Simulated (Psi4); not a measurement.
# NaI (SMILES [Na][I]): a chain of runs

Aim: a geometry optimisation (B3LYP-D4/def2-SVP), then the harmonic vibrations, then the vertical excitations (TDA-B3LYP/def2-SVP) of NaI. 

The results are computed with Psi4 1.11.

### 1 The molecule

NaI has 2 atoms, charge 0, and is taken as a singlet. As SMILES, `[Na][I]`. All atoms were displaced at random from a relaxed shape. The run starts from this shape.

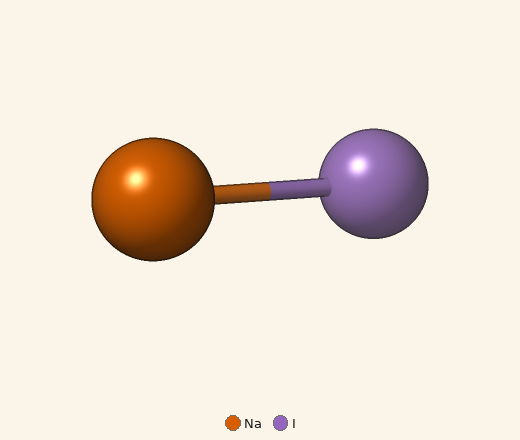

Viewed from a chosen angle; sodium orange, iodine purple.

### 2 A structure relaxation at B3LYP-D4/def2-SVP (density fitting, core potential) (run 1)

ina.inp reads:

```
memory 1600 mb

molecule {
  0 1
  Na     0.16252779     0.11889023     0.28372159
  I      0.09491149    -0.04860376     5.37289199
  units au
  symmetry c1
}

set {
  geom_maxiter 60
}

result = opt('b3lyp-d4/def2-SVP')
```

Started as:

```sh
$ psi4 -n 1 ina.inp ina.out
```

ina.out:

```text
[...]
  Running in c1 symmetry.
[...]
  Nuclear repulsion =   54.002309016102792
[...]
  Multiplicity = 1
[...]
  Nalpha       = 18
  Nbeta        = 18
[...]
    Number of basis functions: 41
[...]
   @DF-RKS iter   1:  -459.87349119356634   -2.80506e+00   1.41002e-02 ADIIS/DIIS
[...]
   @DF-RKS iter   6:  -460.11638698175483   -3.18323e-12   1.49168e-09 DIIS
[...]
    Orbital Energies [Eh]
    ---------------------
    Doubly Occupied:
       1A    -38.513632     2A     -6.755872     3A     -4.775589
       4A     -4.771613     5A     -4.771613     6A     -2.267053
       7A     -1.824169     8A     -1.822740     9A     -1.822740
      10A     -1.819266    11A     -1.819224    12A     -1.199798
      13A     -1.199798    14A     -1.199128    15A     -0.602388
      16A     -0.226330    17A     -0.203408    18A     -0.203408
[...]
  @DF-RKS Final Energy:  -460.11638698175483
   => Energetics <=
    Nuclear Repulsion Energy =             53.4381045040744880
    One-Electron Energy =                -854.4188221880949641
    Two-Electron Energy =                 370.6611895386606648
    DFT Exchange-Correlation Energy =     -29.7954658641879639
    Empirical Dispersion Energy =          -0.0013929722071136
    VV10 Nonlocal Energy =                  0.0000000000000000
    Total Energy =                       -460.1163869817548289
[...]
 Multipole Moments:
 ------------------------------------------------------------------------------------
     Multipole            Electronic (a.u.)      Nuclear  (a.u.)        Total (a.u.)
 ------------------------------------------------------------------------------------
 L = 1.  Multiply by 2.5417464519 to convert [e a0] to [Debye]
 Dipole X            :          0.0000000           -0.0000000            0.0000000
 Dipole Y            :          0.0000000            0.0000000            0.0000000
 Dipole Z            :         24.7839219          -28.1934527           -3.4095307
 Magnitude           :                                                    3.4095307
[...]
  -Total Gradient:
     Atom            X                  Y                   Z
    ------   -----------------  -----------------  -----------------
       1       -0.000000000000     0.000000000000     0.000164075338
       2        0.000000000000    -0.000000000000     0.000110865939
[...]
    Final optimized geometry and variables:
    Molecular point group: c1
    Full point group: C_inf_v
    Geometry (in Bohr), charge = 0, multiplicity = 1:
    NA          -0.000000000000     0.000000000000    -4.356860223411
    I            0.000000000000    -0.000000000000     0.789280392019
    Psi4 run time: 0:00:04.76
[...]
```

On the terminal:

```text
Optimizer: Optimization complete!
```

Run time: 5.7 s. Hardware: 1 thread of AMD EPYC 9R45 (Zen 5), shared host; peak memory 0.29 GiB.

The path in brief:

```csv
step,energy from the first frame kept (eV),largest force (eV/Å)
0,0.0000,0.1451
1,-0.0020,0.0354
2,-0.0021,0.0084
```

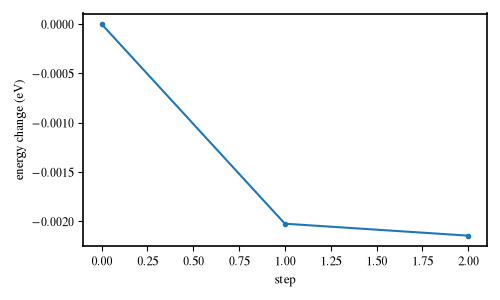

Energy along the run.

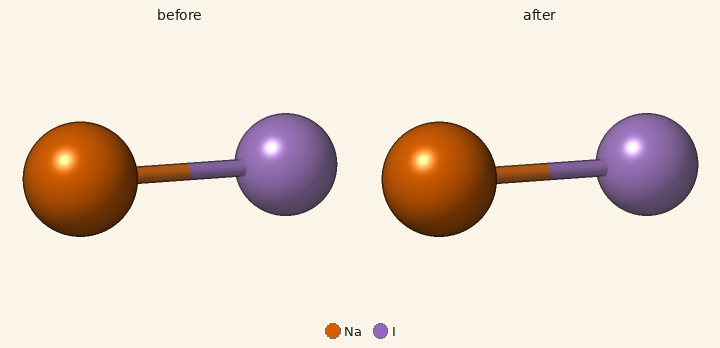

Before and after, at one scale.

After the run. Bond lengths: Na1–I2 2.723 Å.

### 3 The harmonic vibrations at B3LYP-D4/def2-SVP (density fitting, core potential) (run 2)

calc.in reads:

```
memory 1.6 GB

molecule molecule1 {
  Na     0.16313250     0.12038689     0.23823021
  I      0.09480189    -0.04887588     5.38113309
  units au
}

set basis def2-SVP
set reference rks
set t 400.0
set rotational_symmetry_number 1

E, wfn = frequencies("b3lyp-d4", return_wfn=True)
print_variables()
```

Started as:

```sh
$ psi4 -i calc.in -o calc.out -n 1
```

calc.out:

```text
[...]
    !!!  WARNING: ECP capability is in beta. Please check occupations closely.  !!!
[...]
  Running in c2v symmetry.
[...]
  Nuclear repulsion =   53.438098695803070
[...]
  Multiplicity = 1
[...]
  Nalpha       = 18
  Nbeta        = 18
[...]
    Number of basis functions: 41
[...]
   @DF-RKS iter   1:  -459.87308979209371   -2.81068e+00   2.41902e-02 DIIS/ADIIS
[...]
  Running in cs symmetry.
[...]
   @DF-RKS iter   9:  -460.11638698155895   -8.12861e-12   9.33337e-09 DIIS
[...]
  @DF-RKS Final Energy:  -460.11638698155895
   => Energetics <=
    Nuclear Repulsion Energy =             53.4380973999044997
    One-Electron Energy =                -854.4188123655096661
    Two-Electron Energy =                 370.6611870201813304
    DFT Exchange-Correlation Energy =     -29.7954660639431594
    Empirical Dispersion Energy =          -0.0013929721919220
    VV10 Nonlocal Energy =                  0.0000000000000000
    Total Energy =                       -460.1163869815589464
[...]
 Multipole Moments:
 ------------------------------------------------------------------------------------
     Multipole            Electronic (a.u.)      Nuclear  (a.u.)        Total (a.u.)
 ------------------------------------------------------------------------------------
 L = 1.  Multiply by 2.5417464519 to convert [e a0] to [Debye]
 Dipole X            :          0.0000000            0.0000000            0.0000000
 Dipole Y            :          0.0054578           -0.0062090           -0.0007513
 Dipole Z            :         24.7839245          -28.1934557           -3.4095312
 Magnitude           :                                                    3.4095313
[...]
  -Total Gradient:
     Atom            X                  Y                   Z
    ------   -----------------  -----------------  -----------------
       1        0.000000000000     0.000000034747     0.000164048026
       2        0.000000000000     0.000000025801     0.000110893098
[...]
  ==> Harmonic Vibrational Analysis <==
[...]
  Freq [cm^-1]                 252.9346
[...]
  IR activ [km/mol]            27.1555
[...]
  Total E_0, Enthalpy at 0 [K]                                                         -460.11581075 [Eh]
[...]
  Total H, Enthalpy at  400.00 [K]                                                     -460.11060053 [Eh]
[...]
  Total G, Gibbs energy at  400.00 [K]                                                 -460.15016294 [Eh]
[...]
```

The script printed:

```text
Warning: used thermodynamics relations inappropriate for low-frequency modes: ['252.9346']
```

Wall time 8.7 s (1 thread of AMD EPYC 9R45 (Zen 5), shared host); peak memory 0.27 GiB.

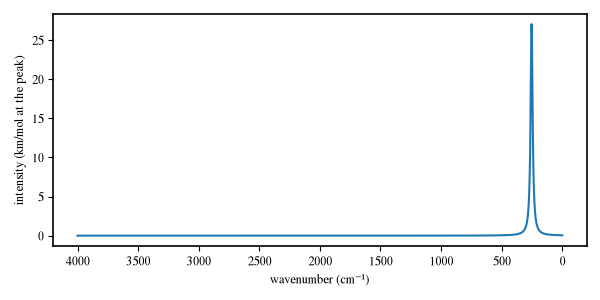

Harmonic infrared spectrum, unscaled, lines broadened by 10 cm⁻¹.

### 4 The vertical excitations at TDA-B3LYP/def2-SVP (density fitting, core potential, save jk yes) (run 3)

job.in reads:

```
memory 1.6 GB

molecule {
  0 1
  Na     0.086326     0.063706     0.126066
  I      0.050167    -0.025864     2.847573
  symmetry c1
}

set basis def2-SVP
set save_jk true

from psi4.driver.procrouting.response.scf_response import tdscf_excitations
e, wfn = energy('b3lyp', return_wfn=True)
states = tdscf_excitations(wfn, states=4, tda=True)
```

Started as:

```sh
$ psi4 job.in job.out -n 1
```

job.out:

```text
[...]
    !!!  WARNING: ECP capability is in beta. Please check occupations closely.  !!!
[...]
  Running in c1 symmetry.
[...]
  Nuclear repulsion =   53.438098711939396
[...]
  Multiplicity = 1
[...]
  Nalpha       = 18
  Nbeta        = 18
[...]
    Number of basis functions: 41
[...]
   @DF-RKS iter   1:  -459.87171020970004   -2.81047e+00   1.40988e-02 DIIS/ADIIS
[...]
   @DF-RKS iter   7:  -460.11499400779218   -9.72429e-07   9.89310e-07 DIIS
[...]
    Orbital Energies [Eh]
    ---------------------
    Doubly Occupied:
       1A    -38.513631     2A     -6.755873     3A     -4.775590
       4A     -4.771614     5A     -4.771614     6A     -2.267052
       7A     -1.824170     8A     -1.822741     9A     -1.822741
      10A     -1.819267    11A     -1.819225    12A     -1.199797
      13A     -1.199797    14A     -1.199127    15A     -0.602389
      16A     -0.226330    17A     -0.203408    18A     -0.203408
[...]
  @DF-RKS Final Energy:  -460.11499400779218
   => Energetics <=
    Nuclear Repulsion Energy =             53.4380987119393964
    One-Electron Energy =                -854.4181466128584361
    Two-Electron Energy =                 370.6604861181544948
    DFT Exchange-Correlation Energy =     -29.7954322250275716
    Empirical Dispersion Energy =           0.0000000000000000
    VV10 Nonlocal Energy =                  0.0000000000000000
    Total Energy =                       -460.1149940077921769
[...]
 Multipole Moments:
 ------------------------------------------------------------------------------------
     Multipole            Electronic (a.u.)      Nuclear  (a.u.)        Total (a.u.)
 ------------------------------------------------------------------------------------
 L = 1.  Multiply by 2.5417464519 to convert [e a0] to [Debye]
 Dipole X            :          0.0000004            0.0000000            0.0000004
 Dipole Y            :         -0.0000005           -0.0000000           -0.0000005
 Dipole Z            :         24.7839418          -28.1934557           -3.4095139
 Magnitude           :                                                    3.4095139
[...]
                                    Excitation Energy         Total Energy        Oscillator Strength             Rotatory Strength
[...]
Excited State    1 (1 A):   0.09898 au   460.31 nm f = 0.0129
[...]
Excited State    2 (1 A):   0.09898 au   460.31 nm f = 0.0129
[...]
Excited State    3 (1 A):   0.13421 au   339.50 nm f = 0.1582
[...]
Excited State    4 (1 A):   0.17916 au   254.31 nm f = 0.0000
[...]
```

It took 3.3 s on 1 thread of AMD EPYC 9R45 (Zen 5), shared host; peak memory 0.24 GiB.

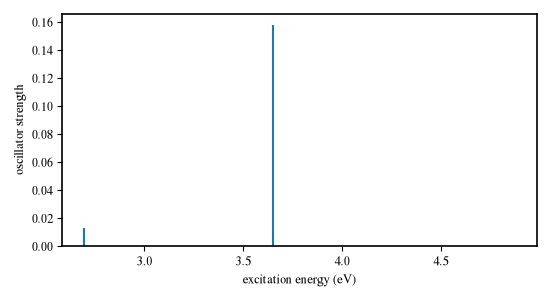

Vertical excitations as sticks.

The roots found:

| excited state | energy (eV) | strength | label |
| --- | --- | --- | --- |
| 1 | 2.693 | 0.0129 | A 1 |
| 2 | 2.693 | 0.0129 | A 1 |
| 3 | 3.652 | 0.1582 | A 1 |
| 4 | 4.875 | 0.0000 | A 1 |

### 5 Results

```
                                                                        quantity             value
                               run 1, B3LYP-D4/def2-SVP: total energy at the end     -460.11639 Eh
                                         run 1, B3LYP-D4/def2-SVP: dipole moment            8.67 D
                                           run 1, B3LYP-D4/def2-SVP: HOMO energy          -5.54 eV
                                           run 1, B3LYP-D4/def2-SVP: LUMO energy          -2.08 eV
                                         run 1, B3LYP-D4/def2-SVP: HOMO–LUMO gap           3.45 eV
                                           run 1, B3LYP-D4/def2-SVP: bond length           2.723 Å
                                     run 1, B3LYP-D4/def2-SVP: dispersion energy      -3.66 kJ/mol
                                   run 2, B3LYP-D4/def2-SVP: harmonic wavenumber          253 cm⁻¹
                                     run 2, B3LYP-D4/def2-SVP: zero-point energy        1.5 kJ/mol
run 2, B3LYP-D4/def2-SVP: ideal-gas entropy at 400 K (symmetry number 1 as used)  62.1 cal/(mol K)
                    run 3, TDA-B3LYP/def2-SVP: ground-state or mean-field energy     -460.11499 Eh
              run 3, TDA-B3LYP/def2-SVP: dipole moment (B3LYP Kohn–Sham density)            8.67 D
               run 3, TDA-B3LYP/def2-SVP: HOMO energy (B3LYP Kohn–Sham orbitals)          -5.54 eV
               run 3, TDA-B3LYP/def2-SVP: LUMO energy (B3LYP Kohn–Sham orbitals)          -2.08 eV
             run 3, TDA-B3LYP/def2-SVP: HOMO–LUMO gap (B3LYP Kohn–Sham orbitals)           3.45 eV
                             run 3, TDA-B3LYP/def2-SVP: lowest excitation energy           2.69 eV
```

What this shows: The optimisation (run 1, B3LYP-D4/def2-SVP) took 3 steps and changed the energy by -0.002 eV. The one mode (run 2, B3LYP-D4/def2-SVP) is real, so the shape is a minimum at this level. The brightest of the 4 transitions from the ground state lies at 3.65 eV (340 nm, f = 0.158); the lowest, at 2.69 eV, has f = 0.013.
